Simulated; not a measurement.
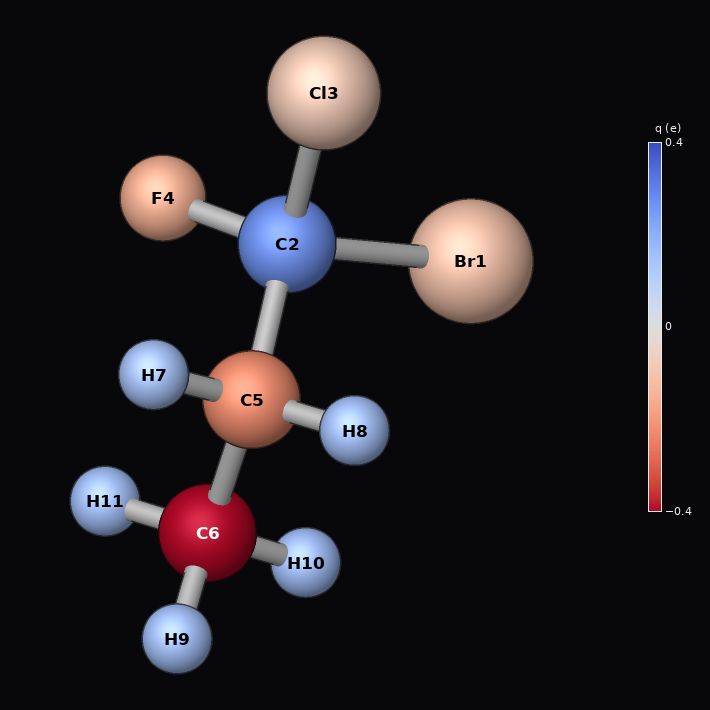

Atoms are coloured by their Mulliken charges. Computed geometry: PBE0-D4/def2-TZVP optimisation. No frequency run is at hand to confirm it as a minimum. Level of theory: RKS PBE0-D4/def2-TZVP.

Question: Which atom carries the highest charge (most positive or least negative)?

Answer: C2 (0.26 e).

Question: And the lowest?

Answer: C6 (−0.39 e).

List the Mulliken charges.

```csv
atom,value (e)
Br1,−0.10
C2,0.26
Cl3,−0.08
F4,−0.14
C5,−0.22
C6,−0.39
H7,0.13
H8,0.14
H9,0.14
H10,0.14
H11,0.14
```

Mulliken values depend strongly on the basis set and can even reverse the polarity of a bond.

Run time: the PBE0-D4/def2-TZVP run behind this (11 atoms in its input) took 84 s of wall time on one NVIDIA H100 GPU, with 2 threads (processor not recorded). The GPU was shared, and the program was a development build.
